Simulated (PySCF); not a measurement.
C₁₂H₁₆MoO₂: geometry relaxation (part 2 of 4)

The same run, continued: C₁₂H₁₆MoO₂ (Mo(C5H4Me)2(OH)2); PBE0-D3(BJ)/def2-SVP geometry optimisation, gas phase (PySCF 2.14.0). The run did not end well. It belongs to a series of runs on one base structure; here: ligand (both): Cl to OH. The run did not end well; see the last part.

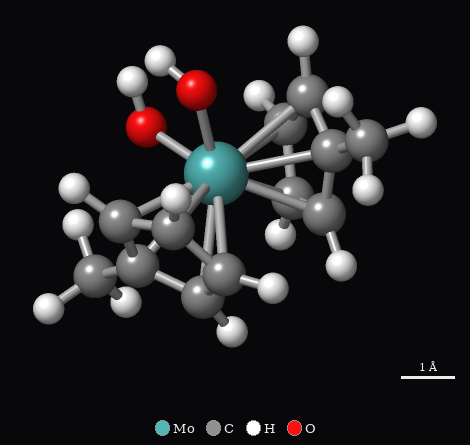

Figure 1. The geometry at step 14 of the log (ball-and-stick view, seen at a tilt).

### Trajectory as extended XYZ, continued
```
31
Properties=species:S:1:pos:R:3:forces:R:3 step=8 energy=-18625.67055
Mo    0.3753   -0.0023   -0.0236   -0.0261   0.1290  -0.0108
C    -0.2279    1.1781    1.8679    0.0356   0.0175   0.0505
C     0.0730    2.6287    2.0049    0.0375  -0.0031   0.0116
C    -1.4155    0.5718    1.3993   -0.0718  -0.0840  -0.0121
C    -1.2963   -0.8492    1.4897    0.0010  -0.0222   0.0202
C    -0.0307   -1.1445    2.0105   -0.0028  -0.0035   0.0121
C     0.6454    0.0922    2.2185    0.0356  -0.0315  -0.0686
H     1.0484    2.8361    1.5386   -0.0026  -0.0010  -0.0148
H     0.1192    2.9235    3.0657   -0.0207   0.0030  -0.0001
H    -0.6935    3.2406    1.5091    0.0036   0.0028  -0.0039
H    -2.2839    1.1113    1.0245   -0.0051   0.0153  -0.0100
H    -2.0396   -1.5799    1.1742   -0.0068   0.0112   0.0020
H     0.4013   -2.1346    2.1348   -0.0117   0.0035  -0.0111
H     1.6737    0.1989    2.5556   -0.0177   0.0218   0.0300
C    -0.4923   -1.1754   -1.7663   -0.0290   0.0501   0.0423
C    -0.6575   -2.6561   -1.7441    0.0085  -0.0613  -0.0374
C    -1.4327   -0.1692   -1.3732    0.0184  -0.0493   0.0098
C    -0.8917    1.1292   -1.6457    0.0173   0.0692   0.0295
C     0.3618    0.9284   -2.2567    0.0207  -0.0587  -0.0218
C     0.6174   -0.4536   -2.3152    0.0166  -0.0139  -0.0084
H     0.2812   -3.1325   -1.4245   -0.0087   0.0112   0.0099
H    -0.9222   -3.0493   -2.7403   -0.0042   0.0142   0.0045
H    -1.4511   -2.9580   -1.0456    0.0096   0.0038   0.0026
H    -2.4256   -0.3676   -0.9750    0.0030   0.0034  -0.0031
H    -1.3680    2.0893   -1.4553    0.0157  -0.0096  -0.0043
H     1.0764    1.7113   -2.4984   -0.0095   0.0082  -0.0061
H     1.5513   -0.9070   -2.6390   -0.0030  -0.0159   0.0041
O     1.8923    1.2955   -0.0101   -0.0184   0.0030  -0.0189
H     2.7416    0.8540   -0.1481    0.0064   0.0073   0.0113
O     1.8727   -1.3209   -0.0253    0.0188  -0.0410   0.0019
H     2.7359   -0.8994    0.0865   -0.0100   0.0204  -0.0109
31
Properties=species:S:1:pos:R:3:forces:R:3 step=9 energy=-18625.67245
Mo    0.3727    0.0031   -0.0253    0.0184   0.0482   0.0102
C    -0.2333    1.1797    1.8671   -0.0185  -0.0057   0.0234
C     0.0664    2.6303    2.0070    0.0038  -0.0008  -0.0150
C    -1.4202    0.5696    1.3960   -0.0312  -0.0313   0.0094
C    -1.2967   -0.8508    1.4864   -0.0152  -0.0141   0.0275
C    -0.0310   -1.1426    2.0081   -0.0012  -0.0089   0.0034
C     0.6425    0.0954    2.2157    0.0257  -0.0168  -0.0375
H     1.0462    2.8370    1.5497    0.0010  -0.0002  -0.0013
H     0.0974    2.9266    3.0678   -0.0068   0.0040   0.0016
H    -0.6937    3.2417    1.5001    0.0060  -0.0017   0.0030
H    -2.2919    1.1059    1.0231    0.0130   0.0136  -0.0108
H    -2.0394   -1.5829    1.1728    0.0000   0.0087  -0.0040
H     0.4020   -2.1322    2.1317   -0.0020   0.0021  -0.0097
H     1.6687    0.2066    2.5576   -0.0132   0.0110   0.0188
C    -0.4874   -1.1780   -1.7622   -0.0103   0.0033   0.0217
C    -0.6532   -2.6597   -1.7346    0.0015  -0.0015  -0.0012
C    -1.4283   -0.1696   -1.3776    0.0034  -0.0169   0.0003
C    -0.8852    1.1277   -1.6553   -0.0029   0.0522   0.0263
C     0.3693    0.9221   -2.2624    0.0293  -0.0555  -0.0270
C     0.6255   -0.4604   -2.3115   -0.0244   0.0066  -0.0177
H     0.2859   -3.1335   -1.4131   -0.0046   0.0031  -0.0025
H    -0.9216   -3.0549   -2.7286    0.0003   0.0006  -0.0021
H    -1.4447   -2.9572   -1.0314    0.0088   0.0001  -0.0091
H    -2.4233   -0.3657   -0.9840    0.0004   0.0050   0.0043
H    -1.3618    2.0895   -1.4735    0.0169  -0.0152  -0.0032
H     1.0821    1.7052   -2.5091    0.0016  -0.0004  -0.0006
H     1.5591   -0.9178   -2.6299    0.0003  -0.0087   0.0041
O     1.8887    1.3026   -0.0095   -0.0186   0.0020  -0.0215
H     2.7396    0.8617   -0.1402    0.0068   0.0085   0.0091
O     1.8714   -1.3184   -0.0234    0.0161   0.0024   0.0072
H     2.7327   -0.8913    0.0820   -0.0045   0.0064  -0.0071
31
Properties=species:S:1:pos:R:3:forces:R:3 step=11 energy=-18625.67417
Mo    0.3712    0.0078   -0.0239    0.0563  -0.0483   0.0277
C    -0.2446    1.1837    1.8658   -0.0547  -0.0235  -0.0134
C     0.0529    2.6353    2.0005   -0.0180   0.0024  -0.0134
C    -1.4294    0.5680    1.3926    0.0291   0.0313   0.0246
C    -1.3016   -0.8514    1.4889   -0.0106   0.0073  -0.0012
C    -0.0349   -1.1375    2.0108   -0.0002  -0.0161  -0.0132
C     0.6351    0.1032    2.2153   -0.0036   0.0066   0.0073
H     1.0384    2.8392    1.5544    0.0016   0.0006   0.0086
H     0.0653    2.9404    3.0593    0.0072   0.0001   0.0001
H    -0.6992    3.2428    1.4773   -0.0001  -0.0020   0.0006
H    -2.3000    1.1024    1.0141    0.0076   0.0034  -0.0029
H    -2.0426   -1.5853    1.1760    0.0039  -0.0022  -0.0074
H     0.3999   -2.1261    2.1339    0.0080   0.0001   0.0021
H     1.6563    0.2220    2.5690    0.0034  -0.0065  -0.0036
C    -0.4802   -1.1860   -1.7547    0.0111  -0.0227  -0.0028
C    -0.6461   -2.6683   -1.7263   -0.0095   0.0348   0.0141
C    -1.4200   -0.1736   -1.3794   -0.0063   0.0310  -0.0101
C    -0.8716    1.1220   -1.6633   -0.0038  -0.0155   0.0049
C     0.3827    0.9068   -2.2697    0.0101  -0.0089  -0.0051
C     0.6358   -0.4754   -2.3072   -0.0437  -0.0062  -0.0197
H     0.2938   -3.1404   -1.4057    0.0035  -0.0069  -0.0057
H    -0.9161   -3.0617   -2.7203    0.0034  -0.0080  -0.0019
H    -1.4357   -2.9665   -1.0219   -0.0030  -0.0030  -0.0031
H    -2.4171   -0.3646   -0.9890   -0.0008   0.0049   0.0044
H    -1.3449    2.0864   -1.4909    0.0005   0.0049  -0.0019
H     1.0955    1.6881   -2.5226    0.0107  -0.0101   0.0037
H     1.5687   -0.9392   -2.6186   -0.0004  -0.0015   0.0014
O     1.8801    1.3149   -0.0114   -0.0149   0.0204  -0.0070
H     2.7372    0.8827   -0.1296   -0.0012  -0.0033   0.0058
O     1.8765   -1.3096   -0.0136    0.0087   0.0464   0.0102
H     2.7329   -0.8711    0.0836    0.0054  -0.0095  -0.0031
31
Properties=species:S:1:pos:R:3:forces:R:3 step=12 energy=-18625.67498
Mo    0.3718    0.0100   -0.0219    0.0710  -0.0714   0.0194
C    -0.2540    1.1878    1.8641   -0.0464  -0.0192  -0.0249
C     0.0387    2.6408    1.9935   -0.0122   0.0020   0.0030
C    -1.4358    0.5679    1.3896    0.0364   0.0437   0.0200
C    -1.3046   -0.8507    1.4899   -0.0033   0.0181  -0.0235
C    -0.0374   -1.1325    2.0131    0.0010  -0.0156  -0.0200
C     0.6292    0.1107    2.2160   -0.0228   0.0135   0.0296
H     1.0279    2.8447    1.5558   -0.0003   0.0007   0.0053
H     0.0399    2.9525    3.0506    0.0079  -0.0025  -0.0013
H    -0.7096    3.2435    1.4597   -0.0041  -0.0002  -0.0025
H    -2.3043    1.1012    1.0048   -0.0015  -0.0052   0.0043
H    -2.0426   -1.5868    1.1751    0.0033  -0.0066  -0.0053
H     0.4000   -2.1200    2.1367    0.0090   0.0009   0.0095
H     1.6471    0.2344    2.5773    0.0110  -0.0121  -0.0157
C    -0.4742   -1.1940   -1.7492    0.0128  -0.0112  -0.0147
C    -0.6423   -2.6755   -1.7188   -0.0115   0.0202   0.0080
C    -1.4131   -0.1776   -1.3813   -0.0047   0.0409  -0.0094
C    -0.8604    1.1158   -1.6696    0.0028  -0.0410  -0.0040
C     0.3944    0.8932   -2.2746   -0.0077   0.0178   0.0111
C     0.6436   -0.4888   -2.3049   -0.0413  -0.0256  -0.0115
H     0.2967   -3.1493   -1.3984    0.0046  -0.0070  -0.0008
H    -0.9120   -3.0694   -2.7129    0.0022  -0.0055   0.0005
H    -1.4326   -2.9732   -1.0153   -0.0074  -0.0020   0.0047
H    -2.4117   -0.3641   -0.9925   -0.0007   0.0030   0.0013
H    -1.3312    2.0821   -1.5043   -0.0072   0.0148  -0.0017
H     1.1092    1.6718   -2.5302    0.0123  -0.0124   0.0032
H     1.5760   -0.9570   -2.6113   -0.0010   0.0006  -0.0002
O     1.8728    1.3254   -0.0126   -0.0131   0.0330   0.0053
H     2.7344    0.8996   -0.1209   -0.0053  -0.0098   0.0045
O     1.8844   -1.2989   -0.0029    0.0086   0.0489   0.0071
H     2.7381   -0.8542    0.0890    0.0077  -0.0107  -0.0014
31
Properties=species:S:1:pos:R:3:forces:R:3 step=14 energy=-18625.67716
Mo    0.3782    0.0193   -0.0154    0.1033  -0.0488  -0.0373
C    -0.2977    1.2093    1.8520   -0.0054   0.0041  -0.0393
C    -0.0335    2.6688    1.9643    0.0214  -0.0019   0.0478
C    -1.4626    0.5699    1.3689    0.0172   0.0378  -0.0123
C    -1.3118   -0.8457    1.4800    0.0075   0.0323  -0.0707
C    -0.0452   -1.1067    2.0163    0.0176  -0.0030  -0.0291
C     0.6012    0.1496    2.2175   -0.0660   0.0030   0.0895
H     0.9683    2.8819    1.5616   -0.0054  -0.0003  -0.0146
H    -0.0768    3.0006    3.0145    0.0015  -0.0061  -0.0016
H    -0.7699    3.2484    1.3907   -0.0110   0.0050  -0.0053
H    -2.3268    1.0921    0.9603   -0.0250  -0.0228   0.0209
H    -2.0320   -1.5941    1.1532   -0.0039  -0.0068   0.0094
H     0.4066   -2.0866    2.1484    0.0014   0.0047   0.0241
H     1.6080    0.2916    2.6020    0.0229  -0.0135  -0.0414
C    -0.4435   -1.2341   -1.7265   -0.0051   0.0416  -0.0513
C    -0.6303   -2.7116   -1.6738   -0.0065  -0.0457  -0.0092
C    -1.3796   -0.1995   -1.3966    0.0088   0.0254   0.0075
C    -0.8090    1.0815   -1.7045    0.0093  -0.0612  -0.0127
C     0.4512    0.8285   -2.2942   -0.0385   0.0569   0.0404
C     0.6827   -0.5540   -2.2941   -0.0311  -0.0735   0.0359
H     0.2996   -3.1970   -1.3441    0.0013   0.0025   0.0131
H    -0.8981   -3.1178   -2.6639   -0.0037   0.0081   0.0060
H    -1.4295   -2.9919   -0.9734   -0.0074   0.0037   0.0169
H    -2.3854   -0.3665   -1.0176    0.0000  -0.0049  -0.0090
H    -1.2727    2.0563   -1.5742   -0.0122   0.0193  -0.0025
H     1.1783    1.5927   -2.5578    0.0102  -0.0103  -0.0042
H     1.6142   -1.0396   -2.5759   -0.0008   0.0038  -0.0044
O     1.8383    1.3793   -0.0135   -0.0105   0.0474   0.0369
H     2.7155    0.9766   -0.0745   -0.0059  -0.0138   0.0021
O     1.9287   -1.2399    0.0469    0.0126   0.0162  -0.0065
H     2.7723   -0.7724    0.1167    0.0035   0.0008   0.0007
31
Properties=species:S:1:pos:R:3:forces:R:3 step=15 energy=-18625.67852
Mo    0.3845    0.0266   -0.0127    0.1102   0.0127  -0.0686
C    -0.3326    1.2275    1.8391   -0.0004   0.0111  -0.0343
C    -0.0914    2.6913    1.9428    0.0363  -0.0031   0.0559
C    -1.4834    0.5722    1.3484    0.0039   0.0209  -0.0302
C    -1.3146   -0.8407    1.4641    0.0063   0.0285  -0.0752
C    -0.0501   -1.0847    2.0147    0.0321   0.0081  -0.0245
C     0.5775    0.1820    2.2174   -0.0681  -0.0221   0.1058
H     0.9169    2.9147    1.5628   -0.0062  -0.0015  -0.0240
H    -0.1646    3.0325    2.9884   -0.0015  -0.0057  -0.0009
H    -0.8211    3.2545    1.3448   -0.0111   0.0060  -0.0012
H    -2.3479    1.0819    0.9249   -0.0292  -0.0217   0.0228
H    -2.0194   -1.5999    1.1286   -0.0108  -0.0002   0.0186
H     0.4136   -2.0577    2.1578   -0.0074   0.0042   0.0247
H     1.5781    0.3372    2.6131    0.0207  -0.0052  -0.0433
C    -0.4180   -1.2672   -1.7101   -0.0224   0.0634  -0.0699
C    -0.6220   -2.7414   -1.6333    0.0019  -0.0667  -0.0097
C    -1.3526   -0.2196   -1.4122    0.0187  -0.0011   0.0193
C    -0.7691    1.0514   -1.7340   -0.0007  -0.0470  -0.0130
C     0.4971    0.7768   -2.3064   -0.0355   0.0481   0.0423
C     0.7158   -0.6067   -2.2832   -0.0275  -0.0818   0.0673
H     0.2988   -3.2352   -1.2902   -0.0019   0.0089   0.0144
H    -0.8882   -3.1618   -2.6180   -0.0056   0.0135   0.0059
H    -1.4297   -3.0009   -0.9346   -0.0012   0.0057   0.0143
H    -2.3642   -0.3732   -1.0433    0.0000  -0.0079  -0.0122
H    -1.2293    2.0316   -1.6328   -0.0055   0.0092  -0.0019
H     1.2348    1.5291   -2.5742    0.0041  -0.0042  -0.0091
H     1.6473   -1.1037   -2.5443   -0.0001   0.0036  -0.0064
O     1.8094    1.4246   -0.0116   -0.0091   0.0335   0.0438
H     2.6963    1.0397   -0.0343   -0.0013  -0.0054   0.0015
O     1.9659   -1.1883    0.0844    0.0138  -0.0152  -0.0109
H     2.8008   -0.7033    0.1373   -0.0027   0.0113  -0.0014
31
Properties=species:S:1:pos:R:3:forces:R:3 step=17 energy=-18625.68337
Mo    0.3947    0.0354   -0.0145    0.0543   0.1243  -0.0500
C    -0.3765    1.2524    1.8181   -0.0228  -0.0067   0.0173
C    -0.1593    2.7193    1.9228    0.0191  -0.0026   0.0041
C    -1.5093    0.5786    1.3146   -0.0020  -0.0111  -0.0208
C    -1.3148   -0.8304    1.4296    0.0017  -0.0057  -0.0077
C    -0.0563   -1.0550    2.0060    0.0164   0.0110  -0.0095
C     0.5436    0.2235    2.2175   -0.0158  -0.0518   0.0278
H     0.8481    2.9562    1.5485   -0.0013  -0.0016  -0.0149
H    -0.2470    3.0581    2.9676    0.0051  -0.0008   0.0015
H    -0.8923    3.2704    1.3170   -0.0050   0.0009   0.0132
H    -2.3817    1.0668    0.8820   -0.0011   0.0075   0.0026
H    -2.0030   -1.6026    1.0890   -0.0141   0.0110   0.0144
H     0.4192   -2.0183    2.1733   -0.0179  -0.0051   0.0013
H     1.5423    0.3929    2.6126   -0.0042   0.0155  -0.0058
C    -0.3856   -1.3121   -1.6961   -0.0416   0.0064  -0.0301
C    -0.6100   -2.7823   -1.5792    0.0176  -0.0137   0.0086
C    -1.3192   -0.2523   -1.4375    0.0041  -0.0382   0.0313
C    -0.7240    1.0070   -1.7746   -0.0163   0.0226  -0.0090
C     0.5532    0.7116   -2.3158    0.0041  -0.0132   0.0053
C     0.7587   -0.6739   -2.2649    0.0165  -0.0362   0.0396
H     0.2985   -3.2805   -1.2105   -0.0030   0.0055  -0.0030
H    -0.8746   -3.2268   -2.5533   -0.0023   0.0035  -0.0009
H    -1.4286   -3.0076   -0.8804    0.0085   0.0001  -0.0042
H    -2.3384   -0.3950   -1.0856   -0.0013   0.0005  -0.0053
H    -1.1844    1.9910   -1.7106    0.0133  -0.0111   0.0032
H     1.3037    1.4495   -2.5876   -0.0113   0.0097  -0.0068
H     1.6920   -1.1806   -2.4996   -0.0016  -0.0017  -0.0028
O     1.7691    1.4870   -0.0010   -0.0079  -0.0186   0.0047
H     2.6669    1.1284    0.0254    0.0063   0.0140   0.0012
O     2.0171   -1.1169    0.1240    0.0100  -0.0263   0.0043
H     2.8367   -0.6046    0.1567   -0.0075   0.0118  -0.0097
31
Properties=species:S:1:pos:R:3:forces:R:3 step=18 energy=-18625.68509
Mo    0.3970    0.0390   -0.0165    0.0288   0.1141  -0.0164
C    -0.3904    1.2596    1.8124   -0.0441  -0.0187   0.0264
C    -0.1767    2.7267    1.9193    0.0040  -0.0003  -0.0187
C    -1.5181    0.5813    1.3038    0.0050   0.0017  -0.0070
C    -1.3169   -0.8264    1.4188   -0.0062  -0.0112   0.0102
C    -0.0604   -1.0463    2.0024    0.0078  -0.0011  -0.0065
C     0.5315    0.2349    2.2174    0.0164  -0.0442   0.0007
H     0.8276    2.9657    1.5375   -0.0002   0.0004  -0.0056
H    -0.2592    3.0623    2.9655    0.0122   0.0001   0.0018
H    -0.9150    3.2776    1.3194   -0.0039  -0.0018   0.0148
H    -2.3934    1.0636    0.8700    0.0109   0.0157  -0.0045
H    -2.0030   -1.6013    1.0802   -0.0091   0.0094   0.0048
H     0.4159   -2.0075    2.1783   -0.0137  -0.0080  -0.0064
H     1.5292    0.4100    2.6122   -0.0066   0.0113   0.0083
C    -0.3763   -1.3263   -1.6925   -0.0203  -0.0127  -0.0066
C    -0.6019   -2.7960   -1.5637    0.0133   0.0185   0.0127
C    -1.3098   -0.2639   -1.4444    0.0062  -0.0346   0.0143
C    -0.7120    0.9928   -1.7869   -0.0231   0.0121  -0.0085
C     0.5685    0.6919   -2.3183    0.0177  -0.0320  -0.0103
C     0.7720   -0.6941   -2.2579    0.0038  -0.0055   0.0193
H     0.3056   -3.2917   -1.1896    0.0003   0.0004  -0.0081
H    -0.8667   -3.2473   -2.5345   -0.0004  -0.0031  -0.0023
H    -1.4210   -3.0144   -0.8634    0.0063  -0.0029  -0.0065
H    -2.3312   -0.4046   -1.0981   -0.0015   0.0051  -0.0015
H    -1.1722    1.9774   -1.7341    0.0120  -0.0084   0.0042
H     1.3211    1.4266   -2.5932   -0.0117   0.0110  -0.0018
H     1.7059   -1.2033   -2.4845   -0.0015  -0.0021  -0.0012
O     1.7547    1.5068    0.0010   -0.0040  -0.0218  -0.0105
H     2.6570    1.1611    0.0423    0.0039   0.0111   0.0011
O     2.0320   -1.0946    0.1333    0.0017  -0.0062   0.0144
H     2.8445   -0.5705    0.1574   -0.0041   0.0038  -0.0107
```

The PBE0-D3(BJ)/def2-SVP geometry optimisation behind this (31 atoms in its input) lasted 95 min of wall time on 2 threads of Intel Xeon at 2.5 GHz, with a peak memory of 3 GiB. The host was shared, so the time is rough.
